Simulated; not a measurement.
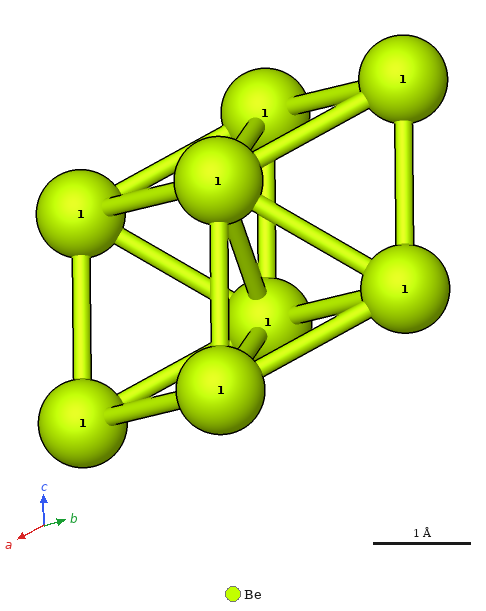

The structure as given in the input (ball-and-stick view of the reduced cell, seen at an oblique angle; atoms are numbered from 1 in the order of the input). An atom can appear more than once, as a periodic image.

**Run report: Be, single-point calculation**

Be (I4/mmm, 1 atom in the cell), computed with DFT, revPBE, all-electron datasets made for the crystal, no spin polarisation.

Figures and captions count atoms from 1; the log counts them from 0 in places.

Input file
```yaml
crystal:
  lattice:
    - [0.0, 1.5866914325, 1.5629506615]
    - [1.5866914325, 0.0, 1.5629506615]
    - [1.5866914325, 1.5866914325, 0.0]
  atoms:
    - { symbol: Be, position: [0.0, 0.0, 0.0] }
kpoints:
  mp_grid: { grid: [20, 20, 20] }
scf:
  occupations: { method: fermi_dirac, width: 0.08 }
  mixing: { algorithm: msr1, beta: 0.7, ndim: 4 }
hamiltonian:
  xc: revpbe
  pseudopotentials: { kind: all_electron, datasets: crystal }
output:
  forces: true
  stress: true
  eigenvalues: true
  efg: { contact_densities: true }
```

Command:
```bash
dft run input.yaml --threads 1 --pin off --max-ram 2048MiB --backend cpu --events-out ev --progress --plain --runs-dir out
```

Output
```
hamiltonian.pseudopotentials.datasets: crystal makes datasets for this crystal and solves the spheres of its atoms anew in each pass: cutoff 220.0 eV, the density's 880.0 eV; recipe 59fc3f9710d5.33, for an error of 0.50 meV an atom under PBE, 0.5 meV for the cell; an energy difference from a run of another recipe may be off by several times the error for the cell, under r2SCAN by more, where some 0.1 meV an atom stays at smaller errors; Be in spheres of 1.111 Å, 2 of its electrons in bands
Engine: dft, aarch64-unknown-linux-gnu
Pseudopotentials: kind: all_electron
Pseudopotential: Be, paw, valence charge 2, recommended cutoff 220 eV (normal), crystal/all_electron/pbe/scalar/gaussian/Be, Koelling and Harmon's equation, gaussian nucleus
Functional definition: revPBE
  parameter kappa = 1.245
  parameter beta = 0.06672455060314922
  exchange = pbe_x(kappa = kappa, mu = beta*pi^2/3)
  correlation = pbe_c(beta = beta)
Crystal: 1 atoms, lattice volume = 7.870 Å³
Basis set: ecut = 220 eV, 59 PW (Γ), exchange–correlation on 24×24×24 points (8 copies of the dense FFT grid, shifted against one another)
Bands: 5, of which v1, the nominal top of the filled ones, is band 1 counted from 1 (0 counted from 0)
Symmetry: 16 space group operations
Space group: I4/mmm (ITA 139), of the structure as read, at distance tolerance 2.0e-5 Å
k-points: 641 of 8000
Non-local potential: Be, projectors of the file, l = 0: 1, l = 1: 1
PAW form: soft (Blöchl's): semilocal exchange-correlation on the pseudo side does not see the compensation charge
PAW one-centre angular grid: Be, 110 points (default); XC on its mesh's 2029 points in the sphere
Initial density: superposition of atomic densities (neutral atoms: chi_scale 0, normalization atom)
Initial wavefunctions: pseudopotential atomic-orbital guess
Functional: x = revpbe(κ = 1.245, μ = 0.2195149727645171), c = pbe(β = 0.06672455060314922)
iter 1 solved again at ethr=4.35e-4 eV; its pass at ethr=1.00e-1 eV (dr2=8.69e-3 eV) is discarded
SCF iter   1: F=—  HF=-402.336564 eV  |F-HF|=—  |Δ(HF+E_count)|=         —  Δρ=1.98e-2  dr2=8.50e-3  ethr=4.35e-4  ⟨swp⟩=2.7  Hψ=20199  notcnv=0
preconditioner: auto → none  [metal: Δε(μ)=0.017 eV  Ē_g=18.948 eV  σ=0.080 eV  W_gap=0.05  n_scr=0 (ndim 4)  ℏωp=18.7 eV  f_vac=0.001  D(μ)=0.14/eV (n_scr^D=0)]
SCF iter   2: F=—  HF=-402.483009 eV  |F-HF|=—  |Δ(HF+E_count)|=   1.46e-1  Δρ=7.44e-3  dr2=1.30e-3  ethr=4.25e-4  ⟨swp⟩=2.4  Hψ=6658  notcnv=0
iter 3 solved again at ethr=3.14e-7 eV; its pass at ethr=6.50e-5 eV (dr2=6.28e-6 eV) is discarded
SCF iter   3: F=—  HF=-402.506740 eV  |F-HF|=—  |Δ(HF+E_count)|=   2.37e-2  Δρ=4.82e-4  dr2=4.41e-6  ethr=3.14e-7  ⟨swp⟩=2.0  Hψ=17103  notcnv=0
eigensolver tolerance schedule: the retry pair's looser diagonalisation over-reported the residual by 0.42 of it (diagonalisation noise at 0.43 of the residual, at the tolerance the schedule requests for it); recorded, not acted on — ethr = c·dr2/N_el stays at c = 1.0e-1
SCF iter   4: F=—  HF=-402.506910 eV  |F-HF|=—  |Δ(HF+E_count)|=   1.70e-4  Δρ=1.43e-4  dr2=4.03e-7  ethr=2.21e-7  ⟨swp⟩=3.0  Hψ=4662  notcnv=0
SCF iter   5: F=-402.506921 eV  HF=-402.506921 eV  |F-HF|=8.42e-10  |Δ(HF+E_count)|=   1.17e-5  Δρ=3.31e-6  dr2=1.66e-10  ethr=2.01e-8  ⟨swp⟩=3.0  Hψ=4659  notcnv=0
SCF 1 converged in 5 iterations: F = -402.506922 eV  dr2 = 1.66e-10
  Residual-converged pass: ⟨swp⟩=2.0  Hψ=3843  notcnv=0  max |occ|·‖R‖ = 3.7e-6 eV (tolerance 3.7e-6 eV)  dr2=1.66e-10  dr2_onsite=1.23e-9  max |Δocc| = 2.0e-9
  greatest PAW one-centre occupation: 0.187 electrons in one spin orbital (limit 2), on the Be atom at site 0 (counted from 0), in its partial waves of l = 0
```

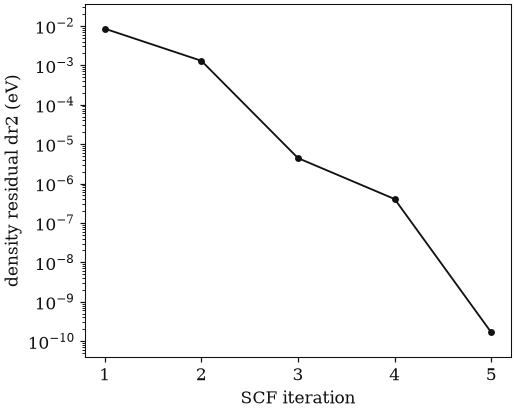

Convergence of the self-consistent field: density residual dr2 against the SCF iteration. The residual falls at every step.

```
SCF converged after 5 iterations
Free energy (F): -402.506922 eV
Harris-Foulkes:  -402.506922 eV  (|F-HF|=8.42e-10)
Internal energy: -402.504449 eV  (E = F + TS)
E sigma→0 (E₀):  -402.505686 eV
Entropy (-TS):   -0.002473 eV (-2.473 meV/atom)
Past the cutoff: the bands carry plane waves up to 1.75 times it, of which those up to 1.5 times it add -0.000222 eV an atom, each by itself; the spheres take 0.000051 eV an atom off the energy for waves past 1.75 times it
By the cutoff:   a pressure is off by up to 0.005 GPa (1.2 times the spheres' own share and the shells' term, over an atom's volume, and 0.004 GPa: a bound that held against runs at twice the plane waves)
Past the cutoffs: a stress includes 0.0004 GPa for waves and charges beyond them, in addition to the slope of what the spheres take
In the spheres:  the bands' charges fall short by 5.3e-8 e at most (sound up to 1e-3)
Fermi energy:    9.227923 eV
--- Per-component energies (eV) ---
  E_band       = 7.404014
  E_kinetic    = 19.011020
  E_local      = 8.378649  (includes V_loc(G=0)·N_el)
  E_nonlocal   = 1.323250
  E_hartree    = 0.011088
  E_xc         = -15.863140
  E_vxc        = -20.470330  (∫ρ·V_xc dr)
  E_paw        = -386.849633  (= ΣΔE_a)
  E_vpaw       = -14.163344  (= ΣTr[D̂ρ^β])
  E_ewald      = -41.818324
  E_smearing   = -0.002473  (= −TS)
  E_closure    = 13.302641  (closes the sum)
  Σ components = -402.506922   (vs F -402.506922, Δ=0.00e0)
  The terms above E_closure are by the made datasets' own strengths, without shells solved beside the bands.
--- Forces (eV/Å), atoms counted from 1 ---
  atom   1  Be     0.00000000     0.00000000     0.00000000
  max |Σ_I F_I| component: 1.54e-33 eV/Å
--- Stress (GPa, compression-positive) ---
        2.411053       0.000000       0.000000
        0.000000       2.411053       0.000000
        0.000000       0.000000       3.594723
  P = ⅓ Tr σ = 2.8056 GPa (28.056 kbar)
--- PAW observables at the nuclei: V_zz in 10²¹ V/m², potentials from the cell's mean, atoms counted from 1 ---
  atom   1  Be V_zz =    +0.006818   η = 0.0000   by run symmetry: allowed
            electrostatic potential = -242.898808 V   contact ρ = 239.197607 e/Å³
--- Band table (eV; the first three rows and the last of 641) ---
  k-point 0: bands = ["-2.6787", "28.8729", "28.8973"]
  k-point 1: bands = ["-2.5954", "28.1957", "28.7394"]
  k-point 2: bands = ["-2.3456", "26.3341", "28.3306"]
  k-point 640: bands = ["6.8143", "13.3317", "18.6100"]
```

Results in brief

- outcome: converged
- space group (tolerance 0.01 Å): I4/mmm (139)
- electrons in bands (core shells apart): 2
- free energy: −402.5069 eV
- Fermi energy: 9.228 eV
- pressure: 2.81 GPa
- largest force (length of the vector): under 0.001 eV/Å
- hardware: 1 thread of Arm Neoverse V1, 24 GiB of memory available, shared host
- wall time: 7.3 s
- peak memory: 0.3 GiB

Notes

Settings chosen away from the usual ones: scf.mixing.algorithm = "msr1", scf.mixing.beta = 0.7, scf.mixing.ndim = 4, hamiltonian.xc = "revpbe".
